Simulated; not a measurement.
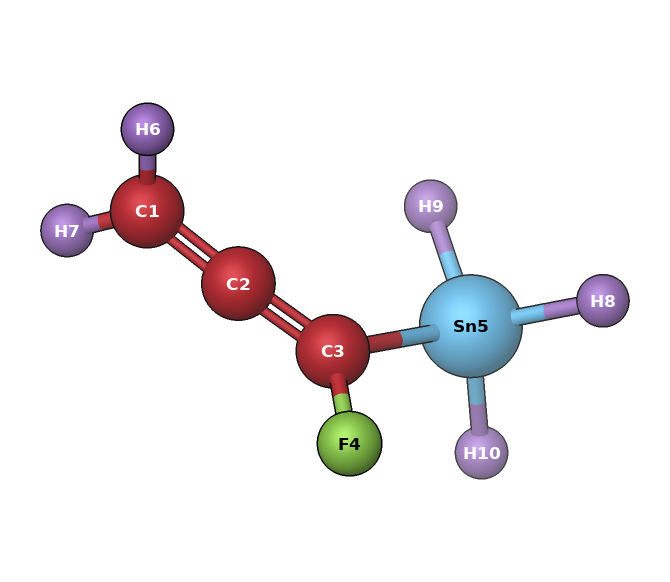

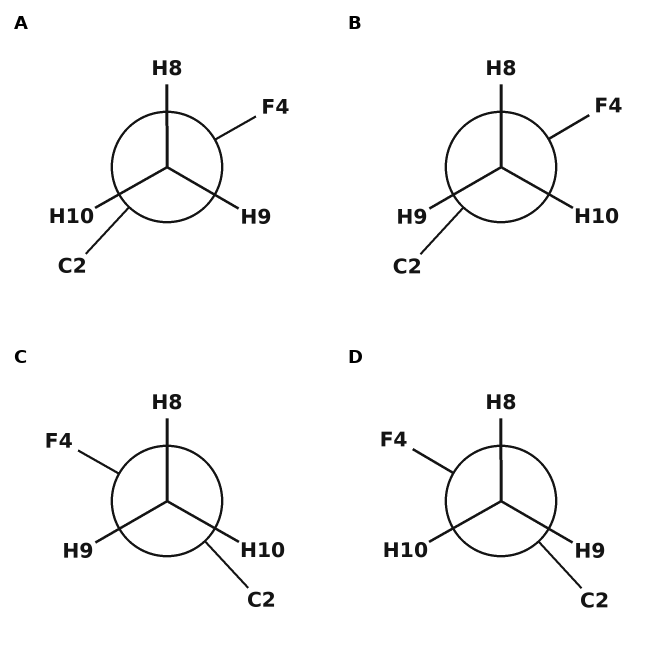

Distant atoms are faded towards the background colour. Bonds that would overlap in a projection are set slightly apart. Computed geometry: PBE0-D4/def2-TZVP optimisation. No frequency run is at hand to confirm it as a minimum.

> Which Newman projection shows the view along Sn5–C3, with Sn5 in front?

D. The torsion angle H8–Sn5–C3–F4 is −60°, synclinal (gauche).

Cost: the PBE0-D4/def2-TZVP relaxation behind this (10 atoms in its input) took 50 s on 4 threads of AMD EPYC 9R45. The host was shared with other jobs. The program was a development build.
